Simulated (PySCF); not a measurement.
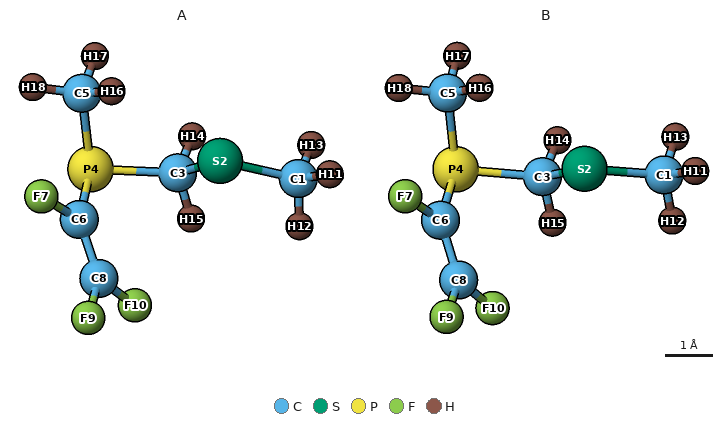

Two geometries of C5H8F3PS, drawn at one scale. One is the start of a relaxation, the other its converged end. The picture is a ball-and-stick view, seen at a tilt.

Level of theory: PBE0-D3(BJ)/def2-SVP geometry optimisation, gas phase (PySCF). 

> Which of the two is the end point?

Structure B is the relaxed one. The start comes from GFN2-xTB. The largest move after the best rigid fit is that of H12, 0.24 Å. Largest moves by element: H 0.24 Å, S 0.17 Å, F 0.15 Å, C 0.10 Å, P 0.03 Å. Near-neighbour distances that change, for instance: S2–C3 1.831 → 1.809 Å, C8–F9 1.324 → 1.306 Å, C8–F10 1.330 → 1.314 Å, C1–H11 1.085 → 1.099 Å. Bond angles that change, for instance: S2–C3–H14 108.4° → 110.7°, S2–C3–H15 108.1° → 110.2°, P4–C5–H16 111.0° → 113.1°. The energy falls by 0.076 eV in 12 geometry steps. The run took 7.2 min on 1 thread of Arm Neoverse N1, on a shared host.
